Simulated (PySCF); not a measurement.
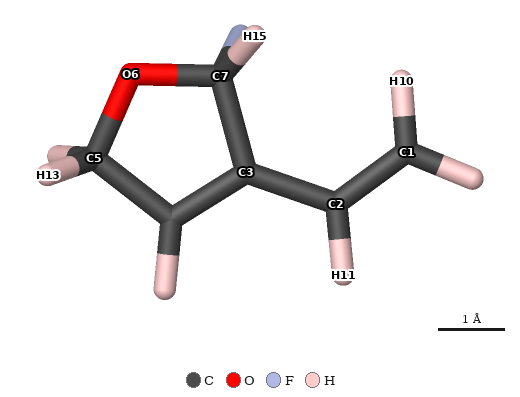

Figure 1. The structure (stick view, seen at a tilt; atoms are numbered from 1 in the order of the input).

**Excited-state calculation of C₆H₇FO**

C₆H₇FO, SMILES C=CC1=CCO[C@@H]1F, computed with TDDFT PBE0/def2-SVPD, vertical, gas phase, core orbitals frozen in the response (PySCF 2.14.0).

The geometry comes from this level: GFN2-xTB.

Input file:
```
{"job": {"kind": "uv", "xc": "PBE0", "basis": "def2-SVPD", "nstates": 6, "ntriplets": 2}, "charge": 0, "multiplicity": 1}
C     -2.508472     0.130778    -0.245524
C     -1.537360    -0.625241     0.255880
C     -0.135406    -0.288763     0.216495
C      0.894398    -0.929147     0.776983
C      2.165475    -0.203735     0.484802
O      1.793072     0.812208    -0.444270
C      0.425091     0.950112    -0.449514
F      0.057067     2.073194     0.297213
H     -3.541043    -0.165216    -0.178505
H     -2.307895     1.075649    -0.720803
H     -1.765551    -1.563024     0.745506
H      0.867624    -1.827503     1.363425
H      2.924107    -0.832637     0.008833
H      2.597126     0.243310     1.390903
H      0.067351     1.158006    -1.465785
```

The first line tells a small driver script what to run in PySCF; the rest is the geometry in Å.

Launch command:
```bash
OMP_NUM_THREADS=1 python <driver script> task.json out
```

The program's output:
```
coarse grid: 13032 points
cycle   1  E = -406.9891875285  dE =  1.227e+00  |g| = 6.729e-01  |ddm| = 7.290e+00
cycle   2  E = -406.9156286797  dE =  7.356e-02  |g| = 9.509e-01  |ddm| = 2.180e+00
cycle   3  E = -407.0765318192  dE = -1.609e-01  |g| = 8.570e-02  |ddm| = 1.212e+00
cycle   4  E = -407.0778429242  dE = -1.311e-03  |g| = 3.947e-02  |ddm| = 2.810e-01
cycle   5  E = -407.0782022609  dE = -3.593e-04  |g| = 1.503e-02  |ddm| = 1.210e-01
cycle   6  E = -407.0782603941  dE = -5.813e-05  |g| = 3.769e-03  |ddm| = 3.381e-02
cycle   7  E = -407.0782639673  dE = -3.573e-06  |g| = 6.889e-04  |ddm| = 8.069e-03
final grid: 127664 points
cycle   8  E = -407.1437216594  dE = -3.746e-05  |g| = 1.045e-02  |ddm| = 1.811e-01
cycle   9  E = -407.1437015562  dE =  2.010e-05  |g| = 1.488e-02  |ddm| = 4.397e-02
cycle  10  E = -407.1437441835  dE = -4.263e-05  |g| = 1.360e-03  |ddm| = 2.291e-02
cycle  11  E = -407.1437446033  dE = -4.198e-07  |g| = 2.886e-04  |ddm| = 3.035e-03
cycle  12  E = -407.1437446177  dE = -1.443e-08  |g| = 1.414e-04  |ddm| = 7.938e-04
cycle  13  E = -407.1437446222  dE = -4.477e-09  |g| = 2.611e-05  |ddm| = 3.595e-04
cycle  14  E = -407.1437446223  dE = -1.480e-10  |g| = 9.283e-06  |ddm| = 8.328e-05
```

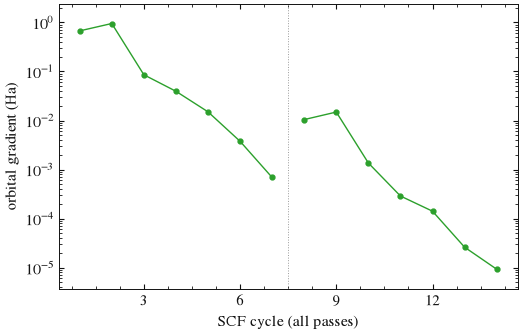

Figure 2. Convergence of the self-consistent field: orbital gradient against the SCF cycle. The dotted line marks the change from a coarse to the final integration grid. The first 7 cycles use a coarse grid, the final grid takes over at cycle 8, and the field converges after 14 cycles in all.

```
converged SCF energy = -407.1437446223

Static polarisability (au): isotropic 77.374, principal 52.470 67.398 112.256

Singlet excitations
state   eV       nm        f      main configurations
  1   5.6552    219.2   0.60193   H->L 0.93
  2   6.2177    199.4   0.02461   H-1->L 0.94
  3   6.6793    185.6   0.00717   H-2->L 0.84, H->L+1 0.12
  4   6.7216    184.5   0.00295   H->L+1 0.82, H-2->L 0.11
  5   6.9291    178.9   0.00218   H->L+2 0.66, H-3->L 0.30
  6   7.2516    171.0   0.00344   H->L+3 0.91

Triplet excitations (Tamm-Dancoff, eV): 3.1476 5.0592
```

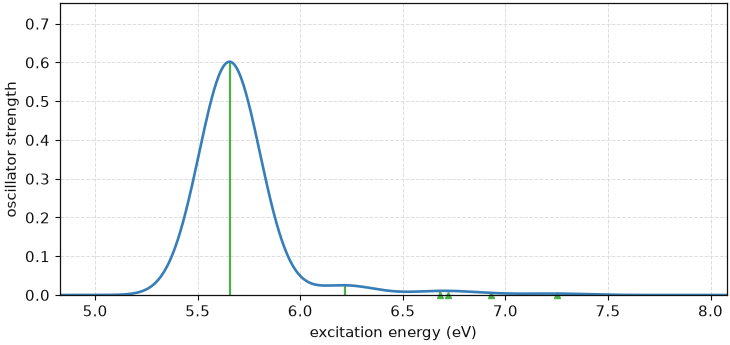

Figure 3. Computed excitations as sticks (degenerate states added up, dark ones marked on the axis), with a Gaussian envelope of 0.35 eV full width at half maximum, scaled to the tallest. Of the 6 states the lowest lies at 5.66 eV (f = 0.602); the strongest line is at 5.66 eV, or 219 nm (f = 0.602).

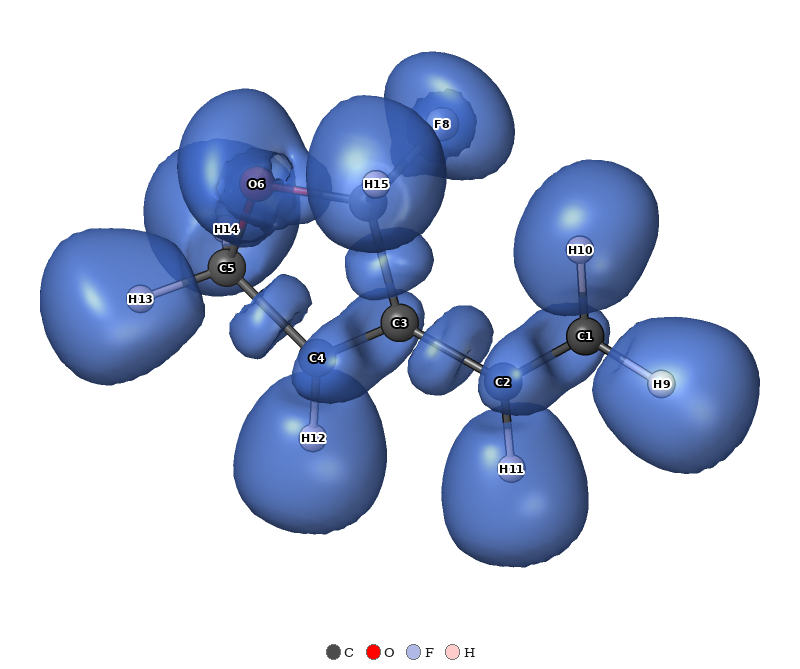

Figure 4. Isosurface of the electron localisation function at 0.75 (blue), seen at a tilt. Core shells and regions of very low density are left out. Values along some short contacts: C–C (1.33 Å): the ELF peaks at about 0.95 between the atoms (a multiple bond by its length, whose ELF region spreads away from the axis). C–O (1.37 Å): the ELF peaks at about 0.90 between the atoms, which marks a polar covalent bond.

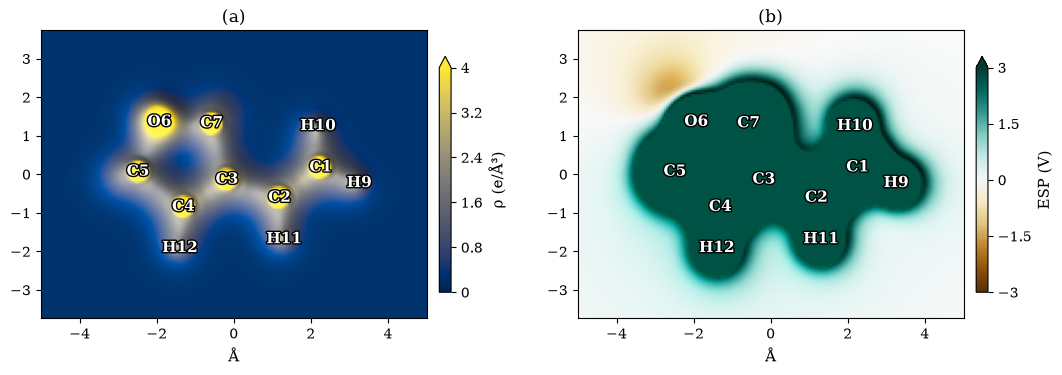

Figure 5. (a) total electron density; (b) molecular electrostatic potential on the plane of atoms C2, C3 and C7. The plane passes through C, O and H nuclei. C–C (1.33 Å): ρ at the midpoint is about 2.3 e/Å³. C–O (1.37 Å): ρ is about 2.3 e/Å³ halfway, with its minimum of 1.9 e/Å³ about 0.5 Å from C. C–O (1.43 Å): ρ is about 2 e/Å³ halfway, with its minimum of 1.7 e/Å³ about 0.5 Å from C. C–C (1.44 Å): ρ at the midpoint is about 1.9 e/Å³.

Key numbers:

- outcome: converged
- total energy: −407.143745 hartree
- HOMO: −7.08 eV
- LUMO: −1.23 eV
- dipole moment: 2.77 D
- mean polarisability: 77.37 a.u.
- lowest singlet excitation: 5.66 eV
- hardware: 1 CPU thread, shared host
- wall time: 1.8 min
- peak memory: 0.85 GiB

Hardware used: one thread of Intel Xeon at 2.5 GHz. The machine was shared with other jobs.
